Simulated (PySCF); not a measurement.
## NMR shielding calculation of C₃H₁₂GaNO

C₃H₁₂GaNO, SMILES C[NH][GaH2-][O+](C)C, computed with GIAO PBE0/pcSseg-1 NMR shielding, non-relativistic, gas phase (PySCF 2.14.0).

The geometry comes from this level: GFN2-xTB. Figures and captions count atoms from 1; the log counts them from 0 in places.

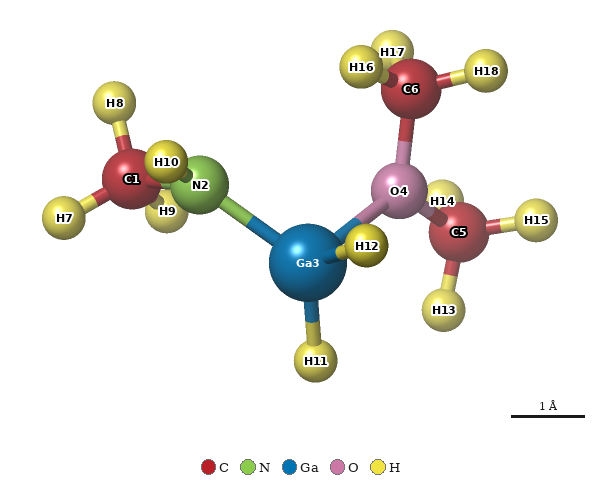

Figure 1. The input geometry (ball-and-stick view, seen at a tilt; atoms are numbered from 1 in the order of the input). Sticks mark near contacts. Bond lengths as drawn: C–H 1.09 to 1.10 Å, C–N 1.46 Å, C–O 1.41 Å, Ga–H 1.55 Å, Ga–N 1.84 Å, Ga–O 2.13 Å and H–N 1.02 Å.

The input
```
{"job": {"kind": "nmr", "xc": "PBE0", "basis": "pcSseg-1"}, "charge": 0, "multiplicity": 1}
C      2.455357     0.377604     0.718483
N      1.503021     1.283050     0.082467
Ga     0.354088     0.864164    -1.286240
O     -1.013725    -0.383234    -0.241804
C     -1.572390    -1.611201    -0.659192
C     -1.556366     0.105966     0.967594
H      3.487024     0.547514     0.389339
H      2.427291     0.478955     1.811102
H      2.184837    -0.649739     0.463442
H      1.793564     2.245329     0.225811
H      0.673281    -0.247414    -2.320960
H     -0.580592     2.040633    -1.652713
H     -1.079428    -1.875000    -1.594903
H     -1.390219    -2.391546     0.087275
H     -2.649766    -1.510826    -0.826429
H     -1.039867     1.046262     1.169018
H     -1.372787    -0.598837     1.785264
H     -2.632083     0.284637     0.870788
```

The first line tells a small driver script what to run in PySCF; the rest is the geometry in Å.

Run on 1 CPU thread, shared host.

Command:
```bash
OMP_NUM_THREADS=1 python <driver script> task.json out
```

The program's output
```
coarse grid: 62920 points
cycle   1  E = -2175.4518882478  dE = -2.074e-01  |g| = 1.062e+00  |ddm| = 3.572e+00
cycle   2  E = -2175.3260182616  dE =  1.259e-01  |g| = 1.349e+00  |ddm| = 1.351e+00
cycle   3  E = -2175.5628986294  dE = -2.369e-01  |g| = 1.720e-01  |ddm| = 9.430e-01
cycle   4  E = -2175.5684494803  dE = -5.551e-03  |g| = 6.590e-02  |ddm| = 1.578e-01
cycle   5  E = -2175.5690821843  dE = -6.327e-04  |g| = 1.010e-02  |ddm| = 5.095e-02
cycle   6  E = -2175.5691002045  dE = -1.802e-05  |g| = 3.447e-03  |ddm| = 1.009e-02
cycle   7  E = -2175.5691020330  dE = -1.829e-06  |g| = 9.633e-04  |ddm| = 2.429e-03
final grid: 133584 points
cycle   8  E = -2175.5690732582  dE =  1.061e-07  |g| = 1.465e-03  |ddm| = 2.548e-03
cycle   9  E = -2175.5690726630  dE =  5.952e-07  |g| = 2.370e-03  |ddm| = 2.440e-03
cycle  10  E = -2175.5690736366  dE = -9.736e-07  |g| = 7.066e-05  |ddm| = 1.467e-03
cycle  11  E = -2175.5690736376  dE = -9.973e-10  |g| = 2.485e-05  |ddm| = 8.148e-05
```

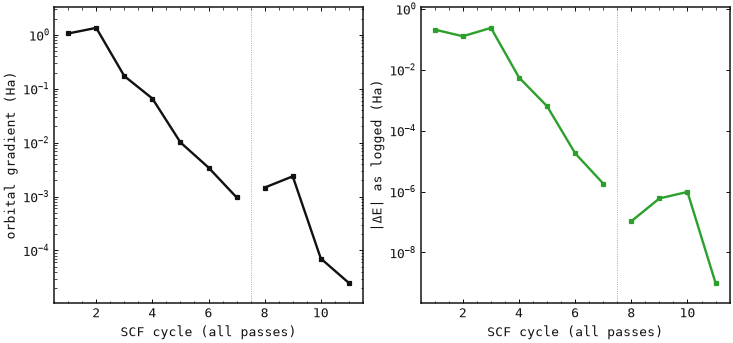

Figure 2. Convergence of the self-consistent field: orbital gradient and size of the energy change against the SCF cycle. The dotted line marks the change from a coarse to the final integration grid. The first 7 cycles use a coarse grid, the final grid takes over at cycle 8, and the field converges after 11 cycles in all.

```
converged SCF energy = -2175.5690736376

GIAO shielding tensors (ppm)
atom      isotropic    diamagn.    paramagn.     s11        s22        s33       span
  0 C      148.383     243.449     -95.065    123.724    136.078    185.347     61.623
  1 N      227.039     323.061     -96.022    192.476    231.700    256.943     64.467
  2 Ga    1411.743    2640.859   -1229.115   1348.317   1415.634   1471.279    122.962
  3 O      332.373     403.350     -70.977    294.855    334.578    367.686     72.831
  4 C      125.231     244.326    -119.096     93.882     97.295    184.514     90.632
  5 C      126.279     247.373    -121.094     94.696    101.202    182.938     88.242
  6 H       28.437      27.778       0.659     23.021     25.971     36.318     13.297
  7 H       28.558      29.662      -1.104     23.509     26.278     35.888     12.379
  8 H       29.035      31.434      -2.399     24.759     28.054     34.291      9.532
  9 H       31.034      32.685      -1.651     22.190     29.507     41.405     19.216
 10 H       27.137      30.956      -3.820     20.260     23.979     37.170     16.910
 11 H       27.414      30.429      -3.015     20.830     22.903     38.510     17.680
 12 H       27.380      29.896      -2.516     22.587     26.346     33.207     10.620
 13 H       28.354      29.687      -1.333     24.519     25.585     34.957     10.438
 14 H       28.360      28.503      -0.143     24.617     25.434     35.030     10.412
 15 H       26.764      31.261      -4.497     21.156     27.553     31.583     10.427
 16 H       28.524      31.175      -2.651     24.933     25.830     34.808      9.875
 17 H       28.559      29.924      -1.365     24.882     25.618     35.176     10.294
```

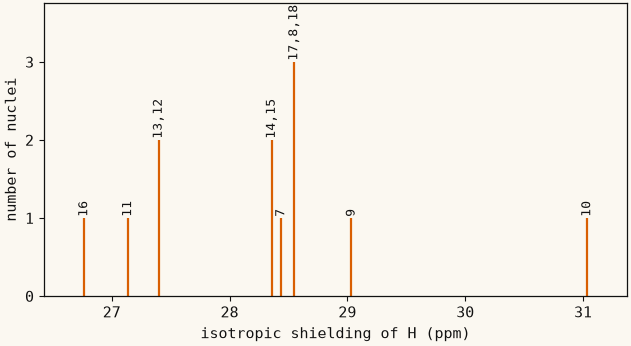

Figure 3. Isotropic shieldings of the hydrogen nuclei in this fixed geometry, labelled by atom number; shielding grows to the right, so chemical shift grows to the left. The least shielded is H16 (26.8 ppm), the most shielded H10 (31.0 ppm).

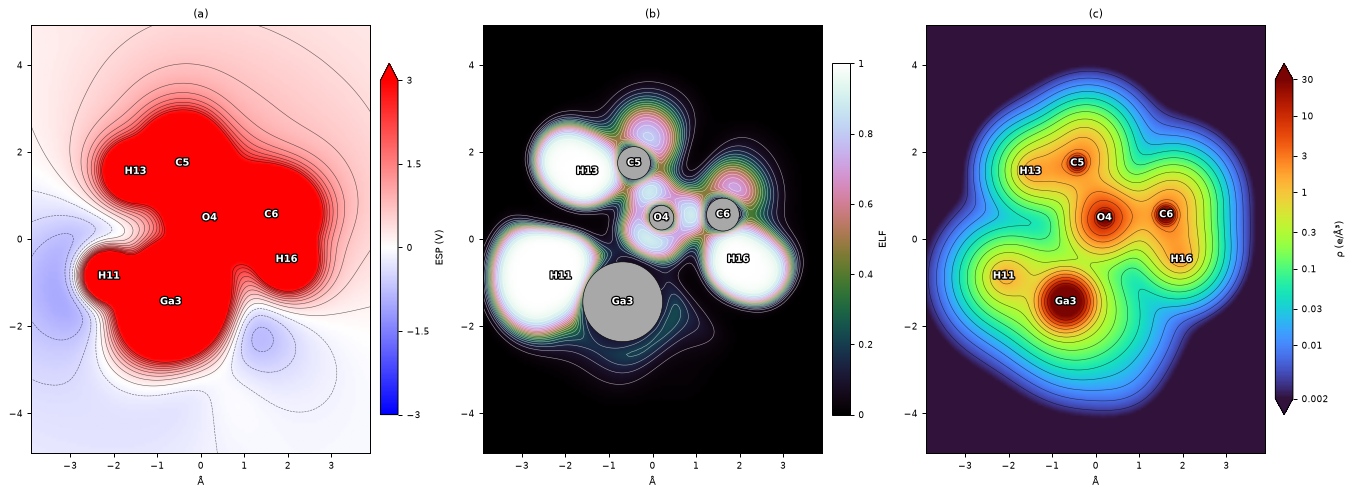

Figure 4. (a) electrostatic potential; (b) electron localisation function; (c) total electron density on the plane of atoms Ga3, O4 and C6. Grey discs, where drawn, cover atomic cores. Ga–O (2.13 Å): ρ is about 0.36 e/Å³ halfway; the ELF peaks at about 0.90 in the valence shell of O, 0.6 Å from its nucleus, and is about 0.15 at the midpoint. Ga–H (1.55 Å): ρ is about 1 e/Å³ halfway, with its minimum of 0.79 e/Å³ about 0.9 Å from Ga; the ELF climbs to about 1 towards the hydrogen.

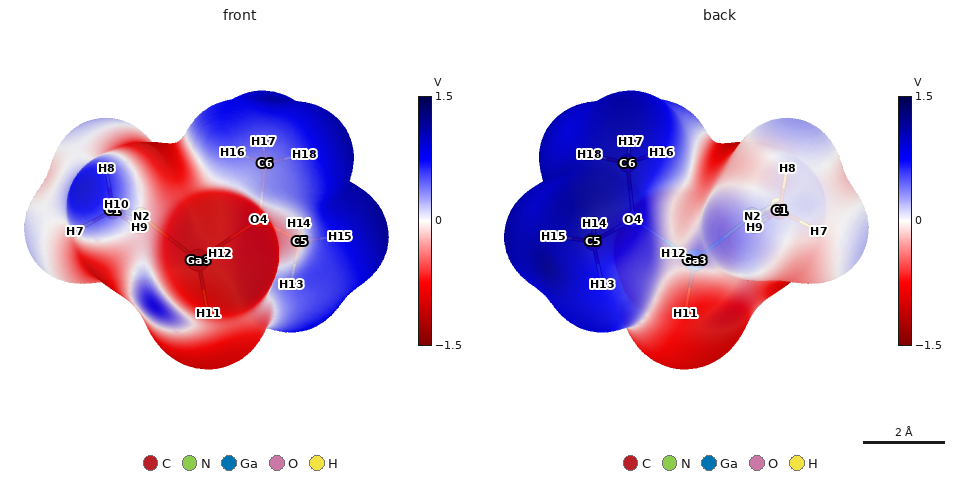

Figure 5. The electrostatic potential painted on the density surface at 0.002 e/bohr³, seen face on and from behind; red is negative and blue positive.

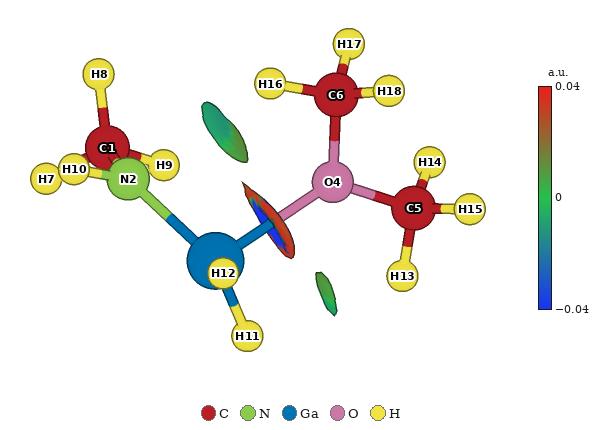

Figure 6. Non-covalent interaction (NCI) plot: the surface where the reduced density gradient is 0.5, for densities under 0.05 a.u., coloured by sign(λ₂)ρ; seen at a tilt.

Summary

```tsv
quantity	value
outcome	converged
total energy	−2175.569074 hartree
HOMO	−5.73 eV
LUMO	0.87 eV
dipole moment	3.84 D
isotropic shielding, C	125.2 to 148.4 ppm
isotropic shielding, N	227.0 ppm
isotropic shielding, Ga	1411.7 ppm
isotropic shielding, O	332.4 ppm
isotropic shielding, H	26.8 to 31.0 ppm
wall time	37 s
peak memory	0.77 GiB
```

Remarks

Spin–orbit coupling is left out, which matters for the heavy atoms.

Hardware used: one thread of Arm Neoverse V1. The machine was shared with other jobs.
